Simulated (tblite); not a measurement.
# Run report: C$_{5}$H$_{7}$F$_{2}$Si$_{2}$ (charge +1), geometry relaxation (part 1 of 2)

System: C$_{5}$H$_{7}$F$_{2}$Si$_{2}$, charge +1.
Method: GFN2-xTB geometry optimisation, gas phase (tblite 0.8.0).

It belongs to a series of runs on one base structure; here: C replaced by Si.

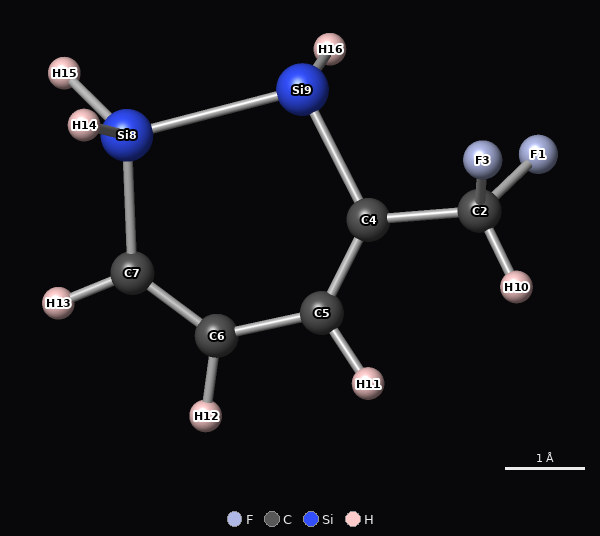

The input geometry (ball-and-stick view, seen at a tilt; atoms are numbered from 1 in the order of the input). Bond lengths as drawn: C–C 1.35 to 1.51 Å, C–F 1.35 to 1.37 Å, C–H 1.08 to 1.09 Å, C–Si 1.84 to 1.88 Å, H–Si 1.48 Å and Si–Si 2.32 Å.

## The input
```
{"job": {"kind": "relax", "xc": "GFN2-xTB", "basis": "xTB"}, "charge": 1, "multiplicity": 1}
F     -3.045400    -0.713600    -1.141300
C     -2.535200    -0.305500     0.038800
F     -2.790100    -1.305200     0.944400
C     -1.052800    -0.055500    -0.062100
C     -0.502800     1.130300     0.260700
C      0.890500     1.539800     0.220800
C      1.994800     0.771400     0.195300
Si     2.062600    -1.062400     0.135200
Si    -0.082100    -1.577000    -0.594100
H     -3.086000     0.578100     0.373000
H     -1.167600     1.942000     0.559500
H      1.038100     2.618500     0.258100
H      2.967900     1.237400     0.207900
H      2.316300    -1.625600     1.482300
H      3.094600    -1.522400    -0.820500
H     -0.110500    -1.641400    -2.069500
```

The first line tells a small driver script what to run in tblite; the rest is the geometry in Å.

Hardware: 1 CPU thread, shared host.

Launch command:
```bash
OMP_NUM_THREADS=1 python <driver script> task.json out
```

## Output
```
step      E/eV     max force
  0    -726.00932    2.154
  1    -726.11008    1.183
  2    -726.20905    0.970
  3    -726.28189    1.018
  4    -726.38605    0.859
  5    -726.41952    0.484
  6    -726.44931    0.356
  7    -726.46462    0.355
  8    -726.48527    0.339
  9    -726.50170    0.314
 10    -726.51599    0.314
 11    -726.53091    0.463
 12    -726.55062    0.491
 13    -726.57074    0.306
 14    -726.58570    0.236
 15    -726.59774    0.253
 16    -726.60901    0.304
 17    -726.62035    0.257
 18    -726.63158    0.284
 19    -726.64148    0.365
 20    -726.64989    0.256
 21    -726.65812    0.232
 22    -726.66434    0.178
 23    -726.67059    0.173
 24    -726.67507    0.199
 25    -726.68260    0.203
 26    -726.68837    0.176
 27    -726.69263    0.117
 28    -726.69506    0.142
 29    -726.69731    0.140
 30    -726.69909    0.098
 31    -726.70020    0.066
 32    -726.70096    0.062
 33    -726.70164    0.067
 34    -726.70225    0.075
 35    -726.70271    0.058
 36    -726.70305    0.045
 37    -726.70335    0.047
 38    -726.70358    0.043
 39    -726.70375    0.027
 40    -726.70387    0.028
 41    -726.70403    0.032
 42    -726.70424    0.042
 43    -726.70452    0.050
 44    -726.70484    0.051
 45    -726.70521    0.057
 46    -726.70560    0.055
 47    -726.70596    0.043
 48    -726.70627    0.041
 49    -726.70654    0.039
 50    -726.70683    0.042
 51    -726.70724    0.061
 52    -726.70783    0.078
 53    -726.70864    0.074
 54    -726.70950    0.067
 55    -726.71017    0.059
 56    -726.71067    0.060
 57    -726.71119    0.064
 58    -726.71193    0.074
 59    -726.71294    0.082
 60    -726.71406    0.100
 61    -726.71513    0.096
 62    -726.71619    0.087
 63    -726.71738    0.094
 64    -726.71860    0.100
 65    -726.71966    0.119
 66    -726.72070    0.118
 67    -726.72218    0.092
 68    -726.72315    0.096
 69    -726.72457    0.112
 70    -726.72564    0.088
 71    -726.72640    0.051
 72    -726.72684    0.053
 73    -726.72761    0.070
 74    -726.72838    0.063
 75    -726.72929    0.076
 76    -726.73005    0.089
 77    -726.73116    0.085
 78    -726.73218    0.076
 79    -726.73299    0.067
 80    -726.73322    0.034
 81    -726.73346    0.049
 82    -726.73366    0.055
 83    -726.73388    0.037
 84    -726.73407    0.036
 85    -726.73430    0.027
 86    -726.73451    0.035
 87    -726.73473    0.037
 88    -726.73492    0.030
 89    -726.73509    0.036
 90    -726.73529    0.036
 91    -726.73547    0.027
 92    -726.73561    0.024
 93    -726.73568    0.015
 94    -726.73573    0.014
 95    -726.73577    0.014
 96    -726.73581    0.014
 97    -726.73584    0.013
 98    -726.73587    0.013
 99    -726.73591    0.021
100    -726.73595    0.024
101    -726.73601    0.021
102    -726.73604    0.012
103    -726.73607    0.013
104    -726.73609    0.010
```

## Trajectory as extended XYZ (Å, eV, eV/Å), 14 of the 105 frames kept, from step=0 to step=104
```
16
Properties=species:S:1:pos:R:3:forces:R:3 step=0 energy=-726.00932
F    -3.0454   -0.7136   -1.1413    0.2420  -0.1310   0.0580
C    -2.5352   -0.3055    0.0388   -0.3830   0.2780   0.5010
F    -2.7901   -1.3052    0.9444    0.3230   0.2190  -0.4610
C    -1.0528   -0.0555   -0.0621   -0.1080  -0.5330   0.1040
C    -0.5028    1.1303    0.2607   -0.0250   0.2310  -0.0550
C     0.8905    1.5398    0.2208    0.2840   0.1160   0.0140
C     1.9948    0.7714    0.1953   -0.6760   0.7160  -0.3020
Si    2.0626   -1.0624    0.1352    1.0950  -1.6370   0.8730
Si   -0.0821   -1.5770   -0.5941    0.5950   0.9030  -0.7580
H    -3.0860    0.5781    0.3730   -0.2320   0.1510   0.0250
H    -1.1676    1.9420    0.5595    0.0230  -0.1850  -0.0830
H     1.0381    2.6185    0.2581   -0.1450  -0.1490   0.0630
H     2.9679    1.2374    0.2079    0.0180   0.2770   0.1080
H     2.3163   -1.6256    1.4823   -0.0310   0.0590  -0.1920
H     3.0946   -1.5224   -0.8205   -0.3920   0.0870   0.0440
H    -0.1105   -1.6414   -2.0695   -0.5860  -0.4020   0.0640
16
Properties=species:S:1:pos:R:3:forces:R:3 step=8 energy=-726.48527
F    -3.0000   -0.7061   -1.1373    0.0230  -0.1080  -0.0030
C    -2.5357   -0.2888    0.0645    0.0270   0.0190  -0.0670
F    -2.7695   -1.2977    0.9381    0.1090   0.0140  -0.0910
C    -1.0473   -0.0430   -0.0532   -0.0500  -0.0780  -0.0600
C    -0.5090    1.1505    0.2590   -0.1360  -0.0740  -0.0360
C     0.8855    1.5265    0.2069    0.0010  -0.0110   0.1170
C     1.9861    0.7575    0.1836   -0.0860   0.1540   0.1020
Si    2.1739   -1.1190    0.2361    0.0400  -0.3350  -0.0320
Si    0.0604   -1.3831   -0.7623   -0.0010  -0.0930  -0.0370
H    -3.1308    0.5815    0.3771    0.0670   0.0190   0.0290
H    -1.1887    1.9419    0.5553    0.0900   0.0370   0.0920
H     1.0157    2.5943    0.2679    0.1100   0.2320  -0.0570
H     2.9208    1.2920    0.2241    0.1890   0.1470   0.0370
H     2.3586   -1.6815    1.5927   -0.0060   0.1040  -0.2990
H     3.0936   -1.5448   -0.8451   -0.0610   0.0700   0.3220
H    -0.3213   -1.7714   -2.1189   -0.3150  -0.0970  -0.0160
16
Properties=species:S:1:pos:R:3:forces:R:3 step=16 energy=-726.60901
F    -2.9844   -0.7619   -1.1523    0.0940   0.1520   0.0000
C    -2.4994   -0.2951    0.0248    0.1310  -0.0190  -0.0060
F    -2.6851   -1.3127    0.9016    0.0880   0.0520   0.0860
C    -1.0146   -0.0229   -0.1105   -0.0370  -0.0280  -0.1240
C    -0.4855    1.1551    0.2698   -0.1310   0.0140   0.0080
C     0.9015    1.5684    0.2421   -0.0240  -0.0650  -0.1210
C     1.9990    0.8007    0.2496   -0.0180   0.0210  -0.0900
Si    2.1258   -1.0889    0.2197    0.2230  -0.2060  -0.0080
Si    0.0349   -1.3844   -0.8862   -0.0130  -0.0060   0.0620
H    -3.0924    0.5722    0.3595    0.0080  -0.1380  -0.1020
H    -1.1571    1.9299    0.6179   -0.0710   0.0190   0.0830
H     1.0353    2.6408    0.2440   -0.0400   0.1080   0.1000
H     2.9338    1.3388    0.2749    0.1780  -0.0210   0.0710
H     2.3644   -1.6919    1.5442   -0.2360   0.0590  -0.1020
H     3.1618   -1.5457   -0.7236   -0.0940   0.1110   0.0050
H    -0.6453   -1.8935   -2.0868   -0.0570  -0.0510   0.1390
16
Properties=species:S:1:pos:R:3:forces:R:3 step=24 energy=-726.67507
F    -2.9377   -0.7703   -1.1792    0.0030  -0.0280   0.1070
C    -2.4521   -0.2968   -0.0052    0.0800   0.0260  -0.0070
F    -2.5771   -1.3067    0.8954   -0.0440  -0.0110  -0.0780
C    -0.9815    0.0044   -0.1673   -0.0440  -0.0030  -0.0340
C    -0.4746    1.1743    0.2556   -0.0030  -0.0620   0.1130
C     0.9117    1.5967    0.2337    0.0040  -0.0280   0.0170
C     2.0072    0.8239    0.2290   -0.0250  -0.0270   0.0630
Si    2.1177   -1.0703    0.1741    0.1550  -0.0940   0.0310
Si    0.0324   -1.4061   -0.9045   -0.1700   0.0610  -0.0840
H    -3.0776    0.5452    0.3270    0.0410  -0.0530  -0.0370
H    -1.1565    1.9011    0.6867    0.0430   0.0430  -0.0950
H     1.0234    2.6704    0.2897    0.0900   0.0850   0.0600
H     2.9629    1.3223    0.3291   -0.0100   0.0870  -0.0620
H     2.2082   -1.6899    1.5089   -0.1120   0.0320  -0.1030
H     3.1993   -1.5009   -0.7254   -0.0940   0.0560   0.0160
H    -0.8134   -1.9885   -1.9590    0.0850  -0.0850   0.0920
16
Properties=species:S:1:pos:R:3:forces:R:3 step=32 energy=-726.70096
F    -2.9220   -0.7907   -1.1823    0.0150   0.0070   0.0130
C    -2.4321   -0.2993   -0.0192    0.0180   0.0380  -0.0180
F    -2.5367   -1.3151    0.8793   -0.0150   0.0520  -0.0220
C    -0.9692    0.0243   -0.1873   -0.0040  -0.0260   0.0200
C    -0.4603    1.1823    0.2713   -0.0140  -0.0020  -0.0340
C     0.9257    1.6068    0.2638   -0.0190  -0.0050   0.0120
C     2.0203    0.8333    0.2409   -0.0090   0.0230  -0.0230
Si    2.1094   -1.0609    0.1433    0.0510   0.0290   0.0210
Si    0.0229   -1.3982   -0.9232   -0.0370  -0.0120  -0.0030
H    -3.0658    0.5347    0.3092   -0.0220  -0.0280   0.0270
H    -1.1457    1.9170    0.6822    0.0160  -0.0070  -0.0070
H     1.0541    2.6794    0.3463   -0.0210   0.0100   0.0360
H     2.9691    1.3496    0.3162    0.0290  -0.0200  -0.0020
H     2.0736   -1.6943    1.4700    0.0190  -0.0150  -0.0490
H     3.1987   -1.4631   -0.7514   -0.0190  -0.0050   0.0320
H    -0.8495   -2.0967   -1.8706    0.0130  -0.0400  -0.0020
16
Properties=species:S:1:pos:R:3:forces:R:3 step=40 energy=-726.70387
F    -2.9178   -0.7855   -1.1851   -0.0120   0.0090   0.0080
C    -2.4339   -0.2925   -0.0202    0.0120   0.0050  -0.0100
F    -2.5423   -1.3071    0.8787   -0.0060   0.0110  -0.0110
C    -0.9691    0.0239   -0.1871   -0.0030  -0.0150   0.0160
C    -0.4574    1.1824    0.2682   -0.0170   0.0060  -0.0170
C     0.9268    1.6119    0.2695   -0.0100  -0.0130   0.0130
C     2.0239    0.8419    0.2355   -0.0060  -0.0030  -0.0010
Si    2.1094   -1.0516    0.1368    0.0150  -0.0140  -0.0080
Si    0.0185   -1.4046   -0.9214   -0.0140   0.0080   0.0040
H    -3.0740    0.5356    0.3123    0.0200   0.0000  -0.0190
H    -1.1438    1.9186    0.6731   -0.0070  -0.0020   0.0060
H     1.0470    2.6841    0.3722    0.0050  -0.0050   0.0020
H     2.9767    1.3514    0.3123   -0.0030   0.0090   0.0080
H     2.0713   -1.7055    1.4520    0.0180   0.0070  -0.0090
H     3.1998   -1.4642   -0.7479    0.0090   0.0010  -0.0050
H    -0.8427   -2.1297   -1.8601    0.0000  -0.0050   0.0220
16
Properties=species:S:1:pos:R:3:forces:R:3 step=48 energy=-726.70627
F    -2.9242   -0.7705   -1.1954    0.0010   0.0030   0.0020
C    -2.4376   -0.2823   -0.0302    0.0050   0.0060  -0.0050
F    -2.5632   -1.2919    0.8714   -0.0210   0.0100  -0.0090
C    -0.9695    0.0195   -0.1865   -0.0040  -0.0060  -0.0140
C    -0.4639    1.1823    0.2661    0.0060  -0.0220   0.0070
C     0.9202    1.6082    0.2815   -0.0100   0.0020   0.0170
C     2.0192    0.8408    0.2326    0.0030   0.0340   0.0130
Si    2.1263   -1.0496    0.1121   -0.0190  -0.0110   0.0000
Si    0.0196   -1.4138   -0.9100    0.0000   0.0120   0.0240
H    -3.0623    0.5598    0.2959   -0.0190  -0.0210  -0.0080
H    -1.1560    1.9177    0.6654    0.0250  -0.0160  -0.0180
H     1.0428    2.6777    0.4079   -0.0020  -0.0070  -0.0080
H     2.9650    1.3597    0.3246    0.0380  -0.0060   0.0000
H     2.1020   -1.7077    1.4239    0.0130  -0.0020   0.0260
H     3.2234   -1.4646   -0.7614    0.0030   0.0210  -0.0350
H    -0.8494   -2.1764   -1.8094   -0.0180   0.0030   0.0090
```

Cost: the GFN2-xTB geometry optimisation behind this (16 atoms in its input) needed 0.94 s on one thread of Arm Neoverse V1, with a peak memory of 0.18 GiB. The machine was shared with other jobs, which can slow a run.
